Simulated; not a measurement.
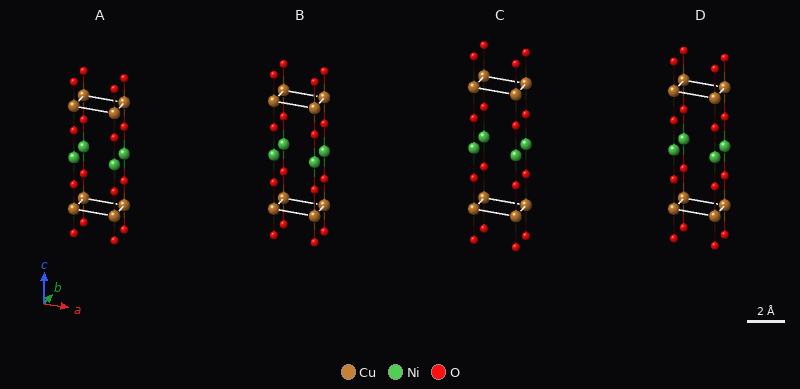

4 geometries from one relaxation of solid CuNiO₂ (a generated structure, set up in P6/mmm) (coarse preliminary run), in shuffled order. A ball-and-stick model of the cell of the calculation, seen slightly off an axis.

Theory: DFT PBE, scalar-relativistic, plane waves, PAW. Settings: plane-wave cutoff 420 eV; k-point mesh 6 × 6 × 4; occupations gaussian; smearing width 0.1 eV; collinear spin; cell and atoms relaxed; force threshold 0.04 eV/Å; at most 70 steps.

Put them in the order of the run, from the start to the converged end.

A, B, D, C. They are steps 0, 1, 3, 11, at +1985 meV per atom, +834 meV per atom, +73.9 meV per atom relative to the last. The largest moves relative to the cell, 0.11 Å, are those of O atoms. Ni and Cu stay in place. The volume changes by +27.1 %, with a = b 2.915 → 3.021 Å (+3.6 %), c 5.747 → 6.802 Å (+18.3 %). Some distances before and after: Cu–O 1.364 → 1.730 Å, Ni–O 1.509 → 1.671 Å. The space group stays P6/mmm (No. 191). Over 9 accepted moves (11 points after the start) the energy falls by 1985 meV per atom. Largest force component: 17 eV/Å at the start, 0.0014 eV/Å at the end. Pressure: 131.88 GPa at the start and 0.10 GPa at the end. At 2 points the geometry stayed and the basis and grid were re-selected for the new cell (energy shift of 34.4 meV per atom at most each time). The program noted that the starting moments weren't kept. The run may lie on a higher electronic state than the lowest, so the end point isn't shown to be the ground-state structure.

The PBE cell relaxation behind this (4 atoms in its input) took 2.8 min (wall time) on one thread of Intel Xeon at 2.5 GHz (Skylake/Cascade Lake), with a peak memory of 0.41 GiB. Launch command: `dft run input.yaml --threads 1 --pin off --max-ram 2560MiB --backend cpu --events-out ev --progress --plain --runs-dir out`. The host was shared with other jobs. The program was a development build.
